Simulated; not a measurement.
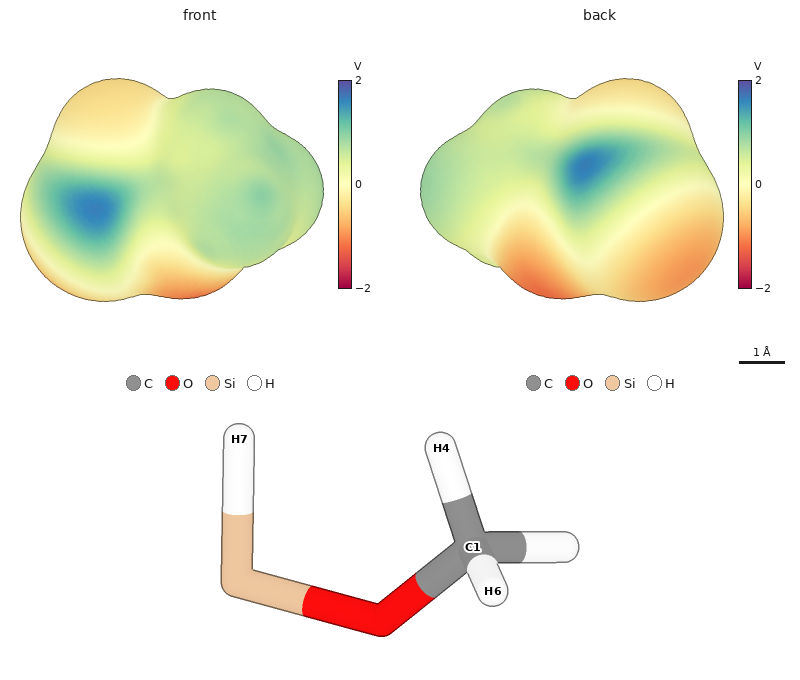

*CH₄OSi (SMILES CO[SiH]). The electrostatic potential painted on the density surface at 0.002 e/bohr³, seen from the front and from behind; the colour scale runs from red (negative) to blue (positive). The bare structure is drawn below in the same view.*

Level of theory: RKS PBE-D4/def2-SVP.

```yaml
atoms:
  - { symbol: C, position_ang: [-0.5617, 0.4510, -0.4029] }
  - { symbol: O, position_ang: [-0.6681, -0.7563, 0.3289] }
  - { symbol: Si, position_ang: [-2.0039, -1.7281, 0.6425] }
  - { symbol: H, position_ang: [-1.5413, 0.7597, -0.8352] }
  - { symbol: H, position_ang: [0.1749, 0.3233, -1.2244] }
  - { symbol: H, position_ang: [-0.1896, 1.2578, 0.2640] }
  - { symbol: H, position_ang: [-3.0553, -0.8494, -0.1371] }
```

### Which sites attract a positive test charge, and which a negative one?

A positive charge is drawn to the negative regions and a negative charge to the positive ones. The most negative region (about −1.1 V, or −25 kcal/mol for a unit charge) lies over O2, the most positive (about +1.6 V, or +37 kcal/mol for a unit charge) over Si3. O2 is a likely acceptor of a hydrogen bond.

Time and hardware: the PBE-D4/def2-SVP relaxation behind this (7 atoms in its input) took 12 s of wall time on one thread of Arm Neoverse V2, with a peak memory of 0.13 GiB. The command was `dft run input.yaml --threads 1 --pin off --max-ram 2048MiB --backend cpu --events-out ev --progress --plain --runs-dir out`. The host was shared, so the time is rough. The program was a development build.
